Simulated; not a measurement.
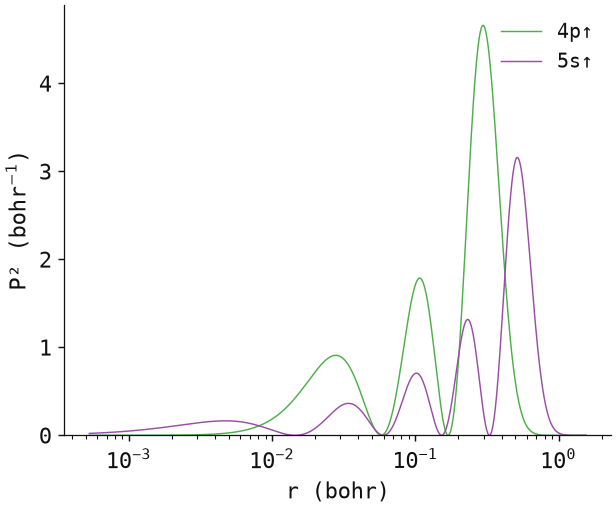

The americium ion Am⁴⁸⁺; electrons: [Kr] 4d10 5s1 (high spin). Method: scalar-relativistic Kohn-Sham, BLYP, spin-polarised, spherical densities, finite nucleus; computed with the in-house radial solver.

```
Z 95
configuration [Kr] 4d10 5s1
relativity scalar-relativistic
functional b88,lyp
spin polarised
nucleus finite rms 5.9048 fm
c 137.035999084
```

The plot shows the radial probability densities P² of 5s up and 4p up.

**Read the plot.**

4p up: outer maximum at 0.297 bohr, ⟨r⟩ = 0.304 bohr, 2 nodes, eigenvalue −3190 eV; 5s up: outer maximum at 0.515 bohr, ⟨r⟩ = 0.506 bohr, 4 nodes, eigenvalue −1984 eV.

Cost: the run behind this needed 0.22 s on one thread (processor not recorded).
